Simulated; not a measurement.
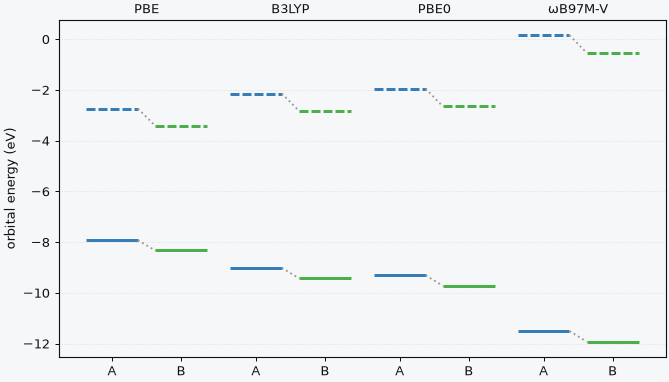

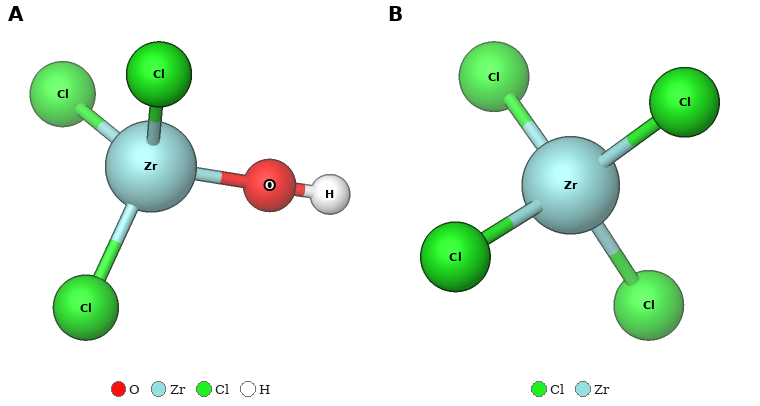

One change: A, ZrHOCl₃ (SMILES [OH][Zr]([Cl])([Cl])[Cl]), becomes B, ZrCl₄ (SMILES [Cl][Zr]([Cl])([Cl])[Cl]). OH on Zr is replaced by Cl. HOMO (solid) and LUMO (dashed) computed in def2-TZVPP at PBE0-D4/def2-TZVP geometries, both minima by their frequencies, gas phase. Empty levels above zero depend strongly on the basis.

Q: What does the change do to HOMO and LUMO?

A: PBE: the HOMO falls by 0.41 eV, the LUMO falls by 0.68 eV, and the separation goes from 5.18 to 4.92 eV. B3LYP: the HOMO falls by 0.41 eV, the LUMO falls by 0.68 eV, and the separation goes from 6.87 to 6.60 eV. PBE0: the HOMO falls by 0.42 eV, the LUMO falls by 0.70 eV, and the separation goes from 7.36 to 7.07 eV. ωB97M-V: the HOMO falls by 0.42 eV, the LUMO falls by 0.70 eV, and the separation goes from 11.66 to 11.38 eV.

Q: Do the functionals agree on the effect?

A: They agree on the direction for both levels; the HOMO shift lies between −0.42 and −0.41 eV and the LUMO shift between −0.70 and −0.68 eV, while the separations themselves differ by up to 6.5 eV between functionals.

Caveats: core potentials past krypton.
